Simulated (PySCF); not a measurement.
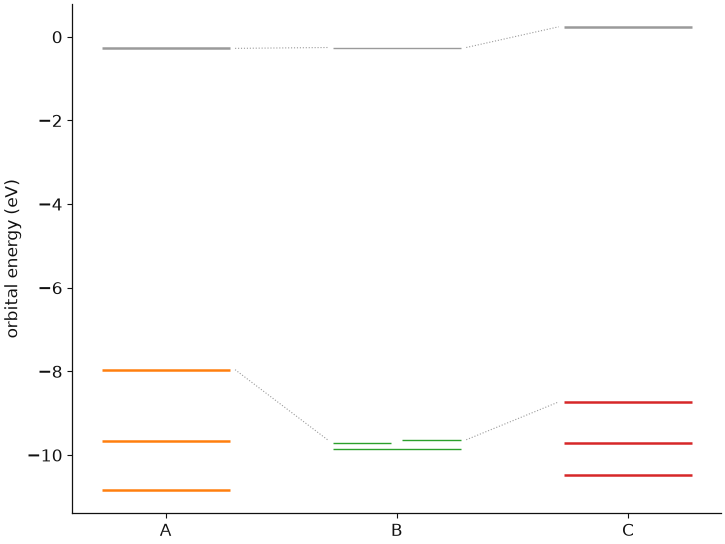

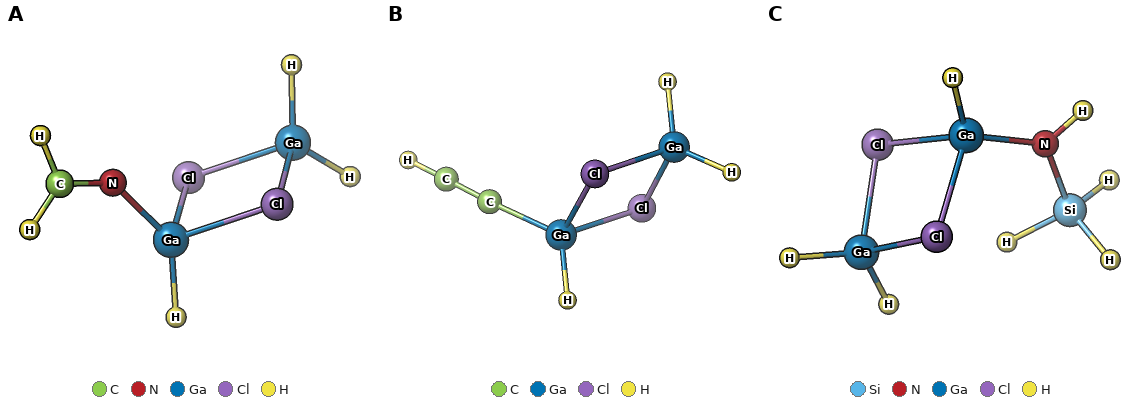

Related molecules: A is CH₅Cl₂Ga₂N, SMILES C=[N][GaH-]1[Cl+][GaH2-][Cl+]1, singlet; B is C₂H₄Cl₂Ga₂, SMILES C#[C][GaH-]1[Cl+][GaH2-][Cl+]1, singlet; C is Ga₂SiNH₇Cl₂, SMILES [SiH3][NH][GaH-]1[Cl+][GaH2-][Cl+]1, singlet. Frontier orbital energies, CAM-B3LYP/def2-SVPD in PySCF 2.14.0, at a GFN2-xTB geometry (no frequency check); drawn are at most three filled levels and, in grey, the LUMO with any level within 0.03 eV of it; dotted lines join the HOMOs and the LUMOs.

What does the change do to the frontier levels?

Answer. From A to B the HOMO falls by 1.68 eV and the LUMO hardly moves, so the separation goes from 7.68 to 9.38 eV. From A to C the HOMO falls by 0.77 eV and the LUMO rises by 0.52 eV, so the separation goes from 7.68 to 8.97 eV.

Caveats, for all or some of the runs: empty levels above zero depend strongly on the basis; one conformer of a flexible molecule; the tight-binding geometry is rougher than a DFT one and adds to the error.

Run times: 3 timed runs behind this (TDDFT CAM-B3LYP/def2-SVPD; inputs of 10 to 13 atoms) took 57 to 85 s of wall time each, on one thread of Arm Neoverse V1. The hosts were shared with other jobs.
